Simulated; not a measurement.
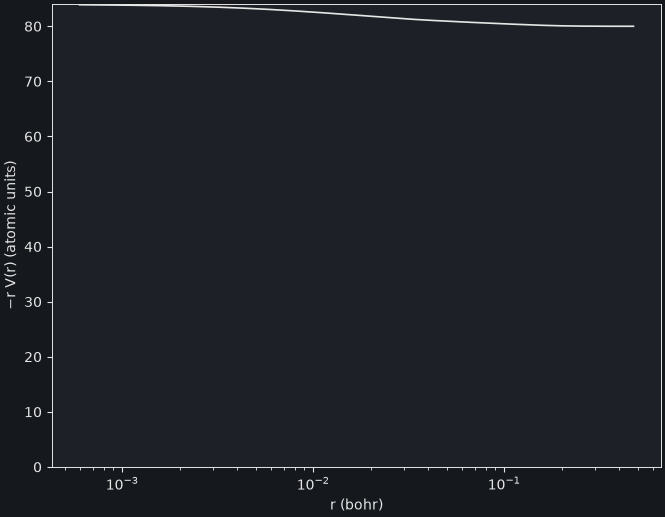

Po⁸⁰⁺ (Z = 84, 4 electrons) in the configuration [He] 2s2. Theory: scalar-relativistic Kohn-Sham, LDA (Slater exchange, Perdew-Wang correlation), spin-unpolarised, spherical densities, finite nucleus (computed with the in-house radial solver).

```
Z 84
configuration [He] 2s2 2p0 3s0 3d0
relativity scalar-relativistic
functional lda,pw
spin unpolarised
nucleus finite rms 5.5628 fm
c 137.035999084
```

The run was one of a batch (task.json lists them), launched with:
```bash
python run_ks.py task.json out
```

The plot shows the screened charge −r V(r) of the Kohn-Sham potential.

What does the plot show?

Close to the nucleus it reaches 83.9, near the nuclear charge 84; inside the finite nucleus, left of the plot, it would fall to zero. It falls through 82, midway between the nuclear and the ionic charge, at r = 0.017 bohr, and stands at 80.00 at the end of the plot (r = 0.48 bohr); the net charge is +80. The exact potential would level off one unit above the net charge.

The run behind this took 0.03 s (wall time) on one thread of Arm Neoverse V2. The host was shared with other jobs.
